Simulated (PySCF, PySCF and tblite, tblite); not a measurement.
**C₇H₁₄N₂: a path driven as pyramidal inversion, and NMR exchange**

Aim: the barrier and rate of pyramidal inversion in C₇H₁₄N₂ (`CCC1([C@H](N)CN)C=C1`), and what it does to NMR lines.

Programs: PySCF 2.14.0 with density-fitted response routines of our own, and tblite 0.8.0. All values are computed, except where a source is named. Atoms count from 0 throughout.

## Step 1: The starting structure

23 atoms, charge 0, multiplicity 1; geometry from: force field or distance geometry start.

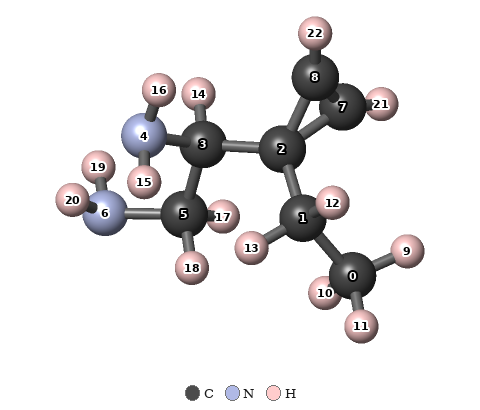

The starting geometry (carbon dark grey, nitrogen light blue, hydrogen pink), atoms numbered.

## Step 2: GFN2-xTB relaxation, start minimum

The job: settings as JSON, then the geometry in Å.

```
{"job": {"xc": "GFN2-xTB", "basis": "xTB", "kind": "relax"}, "charge": 0, "multiplicity": 1}
C      2.436700    -0.296900     0.399800
C      1.348600     0.791900     0.396300
C      0.285700     0.575600    -0.648700
C     -1.058100    -0.017300    -0.222800
N     -1.811900     0.937500     0.618400
C     -0.911900    -1.381000     0.524700
N     -2.193400    -1.856000     1.053200
C      0.698500     0.370800    -2.018700
C      0.244100     1.544300    -1.732300
H      2.998300    -0.279600    -0.526800
H      1.994800    -1.295100     0.509800
H      3.125000    -0.134800     1.227600
H      1.836600     1.763300     0.279900
H      0.906300     0.824700     1.401200
H     -1.685600    -0.207200    -1.096700
H     -1.290200     1.135300     1.474700
H     -1.871600     1.823900     0.106500
H     -0.484300    -2.140600    -0.143900
H     -0.225700    -1.279700     1.384100
H     -2.806700    -2.049500     0.274200
H     -2.635100    -1.037500     1.506400
H      1.090700    -0.309400    -2.734500
H      0.004500     2.544400    -2.022100
```

On the command line:

```console
OMP_NUM_THREADS=1 python ens_run.py task.json out
```

One launch serves the whole session.

Standard output:

```text
step      E/eV     max force
  0    -757.71789    2.403
  1    -757.77877    3.103
  2    -757.85643    0.761
  3    -757.87368    0.315
  4    -757.88715    0.245
  5    -757.89865    0.201
  6    -757.90303    0.168
  7    -757.90735    0.130
  8    -757.91128    0.148
  9    -757.91520    0.142
 10    -757.91801    0.107
 11    -757.92017    0.111
 12    -757.92219    0.108
 13    -757.92406    0.090
 14    -757.92542    0.071
 15    -757.92632    0.066
 16    -757.92703    0.065
 17    -757.92773    0.061
 18    -757.92841    0.059
 19    -757.92911    0.057
 20    -757.92989    0.071
 21    -757.93078    0.074
 22    -757.93164    0.069
 23    -757.93233    0.058
 24    -757.93287    0.053
 25    -757.93336    0.074
 26    -757.93386    0.068
 27    -757.93436    0.040
 28    -757.93483    0.046
 29    -757.93533    0.049
 30    -757.93586    0.057
 31    -757.93640    0.052
 32    -757.93687    0.045
 33    -757.93726    0.039
 34    -757.93759    0.043
 35    -757.93789    0.047
 36    -757.93818    0.036
 37    -757.93845    0.035
 38    -757.93871    0.034
 39    -757.93895    0.042
 40    -757.93916    0.043
 41    -757.93933    0.031
 42    -757.93949    0.031
 43    -757.93965    0.033
 44    -757.93981    0.049
 45    -757.93996    0.043
 46    -757.94009    0.022
 47    -757.94023    0.028
 48    -757.94040    0.039
 49    -757.94060    0.052
 50    -757.94082    0.042
 51    -757.94104    0.031
 52    -757.94125    0.034
 53    -757.94146    0.049
 54    -757.94165    0.050
 55    -757.94180    0.028
 56    -757.94191    0.020
 57    -757.94200    0.020
 58    -757.94210    0.028
 59    -757.94219    0.023
 60    -757.94225    0.017
 61    -757.94230    0.017
 62    -757.94236    0.021
 63    -757.94244    0.023
 64    -757.94254    0.020
 65    -757.94262    0.020
 66    -757.94270    0.018
 67    -757.94277    0.030
 68    -757.94283    0.035
 69    -757.94289    0.016
 70    -757.94292    0.012
 71    -757.94296    0.014
 72    -757.94299    0.017
 73    -757.94304    0.015
 74    -757.94307    0.012
 75    -757.94308    0.011
 76    -757.94310    0.010
 77    -757.94313    0.014
 78    -757.94315    0.014
 79    -757.94318    0.010
 80    -757.94320    0.011
 81    -757.94322    0.011
 82    -757.94324    0.011
 83    -757.94326    0.008
 84    -757.94327    0.008
 85    -757.94328    0.009
 86    -757.94330    0.013
 87    -757.94332    0.012
 88    -757.94334    0.009
 89    -757.94335    0.011
 90    -757.94337    0.010
 91    -757.94338    0.009
 92    -757.94339    0.008
 93    -757.94340    0.006
 94    -757.94341    0.008
 95    -757.94342    0.009
 96    -757.94342    0.008
 97    -757.94343    0.006
 98    -757.94344    0.008
 99    -757.94346    0.011
100    -757.94347    0.011
101    -757.94349    0.012
102    -757.94352    0.012
103    -757.94354    0.011
104    -757.94356    0.011
105    -757.94357    0.009
106    -757.94358    0.008
107    -757.94359    0.007
108    -757.94361    0.009
109    -757.94362    0.010
110    -757.94363    0.007
111    -757.94363    0.005
112    -757.94363    0.005
113    -757.94364    0.007
114    -757.94365    0.010
115    -757.94366    0.011
116    -757.94368    0.010
117    -757.94370    0.009
118    -757.94371    0.006
119    -757.94372    0.005
120    -757.94372    0.005
121    -757.94372    0.004
122    -757.94373    0.005
123    -757.94373    0.004
124    -757.94373    0.003
125    -757.94373    0.002
```

The energy fell by 0.226 eV, and the atoms moved 0.14 Å (root mean square).

## Step 3: Relaxed scan, inversion

The job: settings as JSON, then the geometry in Å.

```
{"job": {"xc": "GFN2-xTB", "basis": "xTB", "coordinate": [["t", [20, 5, 19, 6], 0.3333333333333333], ["t", [5, 19, 20, 6], 0.3333333333333333], ["t", [19, 20, 5, 6], 0.3333333333333333]], "kind": "drive"}, "charge": 0, "multiplicity": 1}
C      2.443635    -0.255537     0.382300
C      1.353458     0.811111     0.430274
C      0.280123     0.592414    -0.634060
C     -1.070433     0.057723    -0.147683
N     -1.779992     0.952861     0.761620
C     -0.946164    -1.320655     0.531085
N     -2.217695    -1.909567     0.904296
C      0.718820     0.261482    -2.034644
C      0.293182     1.476447    -1.852638
H      2.929768    -0.249684    -0.591044
H      2.022938    -1.243272     0.551719
H      3.197144    -0.064225     1.143309
H      1.814463     1.791802     0.279539
H      0.899261     0.813944     1.423542
H     -1.717593    -0.056024    -1.030052
H     -1.241366     1.085137     1.612118
H     -1.898715     1.863098     0.330041
H     -0.432246    -2.008165    -0.145319
H     -0.353739    -1.225904     1.444855
H     -2.782337    -2.059071     0.073271
H     -2.721306    -1.245737     1.485362
H      1.110683    -0.489612    -2.674991
H      0.093358     2.448420    -2.232821
```

Standard output:

```text
point  coordinate     E/eV
  0    -29.200     -757.89502
  1    -20.300     -757.78603
  2    -10.600     -757.67244
  3     -0.600     -757.59854
  4     10.200     -757.63375
  5     20.000     -757.72522
  6     29.000     -757.81864
  7     36.800     -757.85173
```

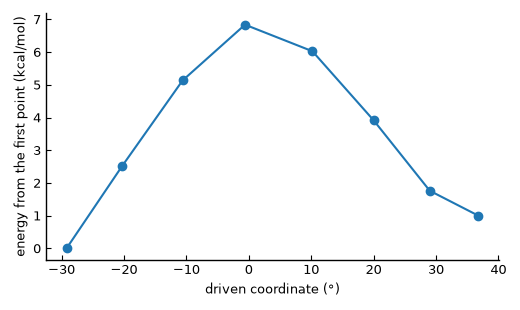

Energy along the scan.

## Step 4: Nudged elastic band, leg 1

Changed since step 3:

```diff
@@ -1,2 +1,2 @@
-{"job": {"xc": "GFN2-xTB", "basis": "xTB", "coordinate": [["t", [20, 5, 19, 6], 0.3333333333333333], ["t", [5, 19, 20, 6], 0.3333333333333333], ["t", [19, 20, 5, 6], 0.3333333333333333]], "kind": "drive"}, "charge": 0, "multiplicity": 1}
+{"job": {"xc": "GFN2-xTB", "basis": "xTB", "kind": "neb"}, "charge": 0, "multiplicity": 1}
 C      2.443635    -0.255537     0.382300
```

Standard output:

```text
image   E - E0 / eV
  0       0.0000
  1       0.1053
  2       0.2905
  3       0.2143
  4       0.1199
  5       0.0907
  6       0.0872
```

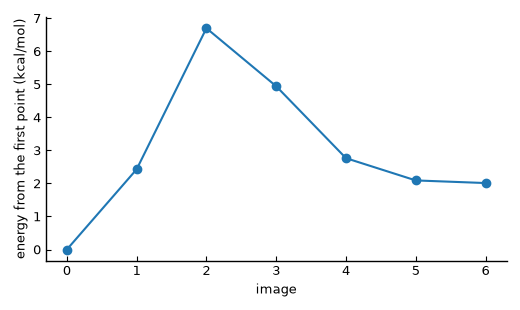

Energy along the band.

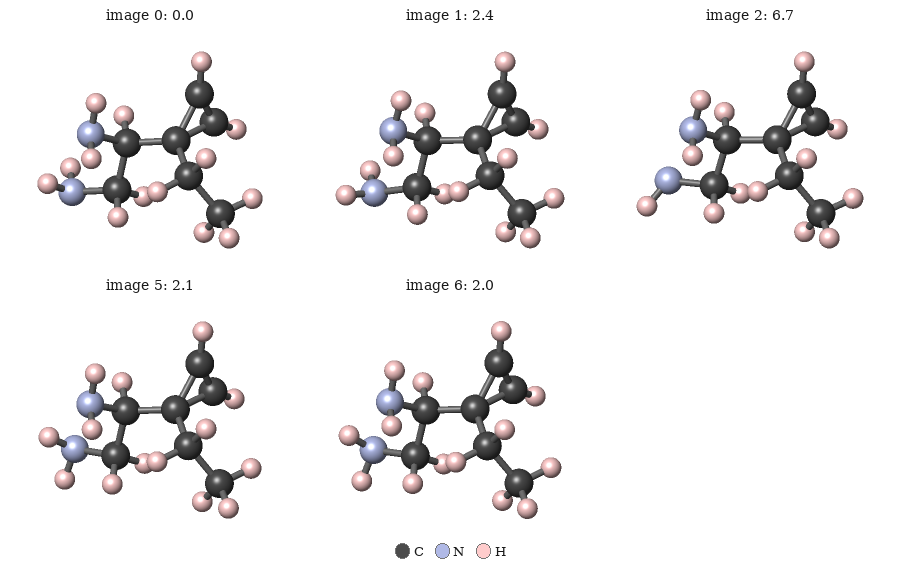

Images along the band, with energies in kcal/mol.

## Step 5: Saddle search, leg 1

The job: settings as JSON, then the geometry in Å.

```
{"job": {"xc": "GFN2-xTB", "basis": "xTB", "kind": "saddle"}, "charge": 0, "multiplicity": 1}
C      2.449856    -0.262794     0.380096
C      1.362583     0.806746     0.426318
C      0.296399     0.603052    -0.649936
C     -1.088433     0.140738    -0.176071
N     -1.745194     1.090497     0.708041
C     -1.065361    -1.235317     0.514755
N     -2.431358    -1.657185     0.789979
C      0.747276     0.261871    -2.044085
C      0.349852     1.487022    -1.868024
H      2.945217    -0.251437    -0.588630
H      2.024169    -1.250623     0.537895
H      3.197711    -0.080167     1.149125
H      1.830442     1.786383     0.288582
H      0.898718     0.803843     1.414909
H     -1.731109     0.047518    -1.060425
H     -1.233428     1.180345     1.578667
H     -1.788267     2.003179     0.269771
H     -0.538688    -1.943262    -0.137745
H     -0.500689    -1.155599     1.447771
H     -2.723539    -2.419798     0.195978
H     -2.564652    -1.924132     1.753940
H      1.134903    -0.493998    -2.681800
H      0.173595     2.463117    -2.249112
```

Standard output:

```text
step      E/eV     max force
  0    -757.65322   0.0435
  1    -757.65945   0.0727
  2    -757.66231   0.1945
  3    -757.66091   0.0532
  4    -757.66285   0.0614
  5    -757.66439   0.0397
  6    -757.66526   0.0287
  7    -757.66537   0.0065
  8    -757.66540   0.0081
  9    -757.66540   0.0024
lowest wavenumbers (cm-1): -279.4 49.4 60.5 78.2 154.6 205.1
```

Point group C1; 1 imaginary mode, 279i cm⁻¹, carried by H20, H19. It was not shown to link both ends.

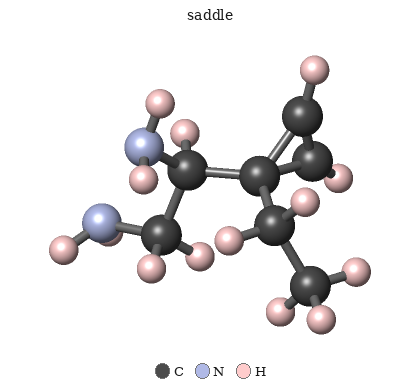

The saddle point.

## Step 6: Saddle search, leg 1

The job: settings as JSON, then the geometry in Å.

```
{"job": {"xc": "GFN2-xTB", "basis": "xTB", "kind": "saddle"}, "charge": 0, "multiplicity": 1}
C      2.444186    -0.262288     0.375981
C      1.360468     0.810921     0.428177
C      0.287083     0.609360    -0.641430
C     -1.086110     0.126011    -0.162089
N     -1.751960     1.050219     0.746786
C     -1.013724    -1.269867     0.505740
N     -2.295426    -1.819274     0.805729
C      0.731698     0.263961    -2.036137
C      0.338356     1.490458    -1.861356
H      2.935166    -0.253084    -0.594954
H      2.016492    -1.248692     0.536092
H      3.196478    -0.083566     1.141779
H      1.829889     1.789179     0.285187
H      0.908597     0.810065     1.422436
H     -1.737766     0.039534    -1.041692
H     -1.220248     1.142889     1.606189
H     -1.808903     1.969002     0.320590
H     -0.483524    -1.943269    -0.174033
H     -0.429826    -1.184494     1.430150
H     -2.738504    -2.462450     0.186712
H     -2.768125    -1.547734     1.640053
H      1.117252    -0.492896    -2.673349
H      0.168452     2.466014    -2.246563
```

Standard output:

```text
step      E/eV     max force
  0    -757.59854   0.4759
  1    -757.64288   0.7158
  2    -757.72047   1.0670
  3    -757.74490   1.7088
  4    -757.81690   1.5414
  5    -757.85899   1.0140
  6    -757.91602   0.5140
  7    -757.93381   0.2438
  8    -757.93531   0.1767
  9    -757.93717   0.2484
 10    -757.93285   0.2420
 11    -757.93759   0.1380
 12    -757.93326   0.1695
 13    -757.93351   0.0448
 14    -757.92850   0.1696
 15    -757.93322   0.0839
 16    -757.93373   0.0220
 17    -757.93359   0.0187
 18    -757.93261   0.0334
 19    -757.93144   0.0285
 20    -757.92913   0.0373
 21    -757.92687   0.0305
 22    -757.92291   0.0354
 23    -757.91868   0.0542
 24    -757.91394   0.0639
 25    -757.91315   0.0468
 26    -757.90786   0.0608
 27    -757.90311   0.1425
 28    -757.90667   0.0441
 29    -757.90410   0.0689
 30    -757.90085   0.0567
 31    -757.89689   0.0455
 32    -757.88764   0.0715
 33    -757.87771   0.0663
 34    -757.86636   0.0887
 35    -757.86821   0.1510
 36    -757.87166   0.1219
 37    -757.87116   0.0546
 38    -757.86493   0.1413
 39    -757.86814   0.0459
 40    -757.86888   0.0671
 41    -757.86857   0.0567
 42    -757.86556   0.0931
 43    -757.86352   0.0558
 44    -757.86014   0.1369
 45    -757.86624   0.0755
 46    -757.86693   0.0487
 47    -757.86682   0.0688
 48    -757.86604   0.0956
 49    -757.87347   0.1266
 50    -757.87685   0.2118
 51    -757.88310   0.1354
 52    -757.89145   0.1622
 53    -757.89403   0.2137
 54    -757.89136   0.1049
 55    -757.89376   0.3298
 56    -757.89497   0.0634
 57    -757.89729   0.0732
 58    -757.89749   0.0878
 59    -757.89747   0.0383
 60    -757.89696   0.1534
 61    -757.89701   0.0381
 62    -757.89466   0.0613
 63    -757.89257   0.0418
 64    -757.88877   0.0393
 65    -757.88205   0.0550
 66    -757.87719   0.1103
 67    -757.88019   0.0491
 68    -757.87647   0.0372
 69    -757.87037   0.0665
 70    -757.86439   0.0919
lowest wavenumbers (cm-1): 48.5 77.7 102.6 170.2 209.3 246.7
```

The run did not converge, so its numbers are no properties of the molecule.

Point group C1; 0 imaginary modes.

## Step 7: Shieldings, start: BHandHLYP/pcSseg-1

The job: settings as JSON, then the geometry in Å.

```
{"job": {"kind": "nmr", "xc": "BHandHLYP", "basis": "pcSseg-1", "pop": false}, "charge": 0, "multiplicity": 1}
C      2.443635    -0.255537     0.382300
C      1.353458     0.811111     0.430274
C      0.280123     0.592414    -0.634060
C     -1.070433     0.057723    -0.147683
N     -1.779992     0.952861     0.761620
C     -0.946164    -1.320655     0.531085
N     -2.217695    -1.909567     0.904296
C      0.718820     0.261482    -2.034644
C      0.293182     1.476447    -1.852638
H      2.929768    -0.249684    -0.591044
H      2.022938    -1.243272     0.551719
H      3.197144    -0.064225     1.143309
H      1.814463     1.791802     0.279539
H      0.899261     0.813944     1.423542
H     -1.717593    -0.056024    -1.030052
H     -1.241366     1.085137     1.612118
H     -1.898715     1.863098     0.330041
H     -0.432246    -2.008165    -0.145319
H     -0.353739    -1.225904     1.444855
H     -2.782337    -2.059071     0.073271
H     -2.721306    -1.245737     1.485362
H      1.110683    -0.489612    -2.674991
H      0.093358     2.448420    -2.232821
```

Standard output:

```text
coarse grid: 18408 points
cycle   1  E = -384.1649648081  dE =  1.480e+00  |g| = 4.730e-01  |ddm| = 4.156e+00
cycle   2  E = -384.1990297087  dE = -3.406e-02  |g| = 3.518e-01  |ddm| = 7.975e-01
cycle   3  E = -384.2248825834  dE = -2.585e-02  |g| = 6.395e-02  |ddm| = 3.434e-01
cycle   4  E = -384.2257125821  dE = -8.300e-04  |g| = 1.843e-02  |ddm| = 6.178e-02
cycle   5  E = -384.2257883604  dE = -7.578e-05  |g| = 5.873e-03  |ddm| = 2.574e-02
cycle   6  E = -384.2257964976  dE = -8.137e-06  |g| = 1.586e-03  |ddm| = 6.954e-03
final grid: 175648 points
cycle   7  E = -384.2732674303  dE = -3.150e-05  |g| = 4.656e-03  |ddm| = 2.857e-02
cycle   8  E = -384.2732680482  dE = -6.180e-07  |g| = 4.453e-03  |ddm| = 9.505e-03
cycle   9  E = -384.2732727243  dE = -4.676e-06  |g| = 5.472e-04  |ddm| = 4.319e-03
cycle  10  E = -384.2732727850  dE = -6.064e-08  |g| = 2.355e-04  |ddm| = 6.345e-04
cycle  11  E = -384.2732727986  dE = -1.363e-08  |g| = 5.337e-05  |ddm| = 2.819e-04
cycle  12  E = -384.2732727993  dE = -6.988e-10  |g| = 1.312e-05  |ddm| = 7.172e-05
converged SCF energy = -384.2732727993

GIAO shielding tensors (ppm)
atom      isotropic    diamagn.    paramagn.     s11        s22        s33       span
  0 C      174.029     246.299     -72.270    160.777    175.908    185.401     24.624
  1 C      157.300     244.701     -87.401    133.750    163.525    174.625     40.875
  2 C      156.605     242.155     -85.549    101.283    129.954    238.579    137.295
  3 C      110.549     243.177    -132.628     81.498    110.450    139.699     58.201
  4 N      228.098     318.614     -90.517    189.701    239.720    254.873     65.172
  5 C      136.205     244.505    -108.301    114.474    139.575    154.565     40.091
  6 N      233.382     314.173     -80.791    204.247    229.973    265.926     61.679
  7 C       57.473     257.704    -200.231    -95.104     82.452    185.071    280.174
  8 C       54.453     260.613    -206.160    -97.535     76.329    184.567    282.102
  9 H       31.117      30.708       0.409     26.265     30.400     36.688     10.423
 10 H       31.248      31.409      -0.161     26.188     31.302     36.255     10.066
 11 H       31.013      28.571       2.441     25.986     27.781     39.271     13.285
 12 H       31.439      31.788      -0.348     25.536     30.718     38.063     12.527
 13 H       30.217      33.020      -2.803     26.164     31.415     33.071      6.908
 14 H       30.499      34.361      -3.862     26.899     30.775     33.822      6.923
 15 H       31.237      34.251      -3.015     25.646     29.173     38.892     13.246
 16 H       31.078      33.664      -2.586     24.190     27.935     41.109     16.919
 17 H       29.047      32.070      -3.023     23.064     31.168     32.911      9.847
 18 H       29.588      32.048      -2.460     23.998     30.900     33.865      9.867
 19 H       31.894      30.578       1.316     25.048     28.911     41.722     16.674
 20 H       29.909      30.805      -0.896     21.972     29.662     38.092     16.120
 21 H       24.140      34.279     -10.140     21.358     25.187     25.874      4.517
 22 H       24.122      34.994     -10.872     21.101     25.116     26.150      5.048
```

Run time: 39 s. Hardware: 1 thread of Arm Neoverse V1, shared host; peak memory 1 GiB.

This run: HOMO -7.61 eV, LUMO 1.12 eV; dipole 2.61 D.

(Part 1 of 2 ends here.)
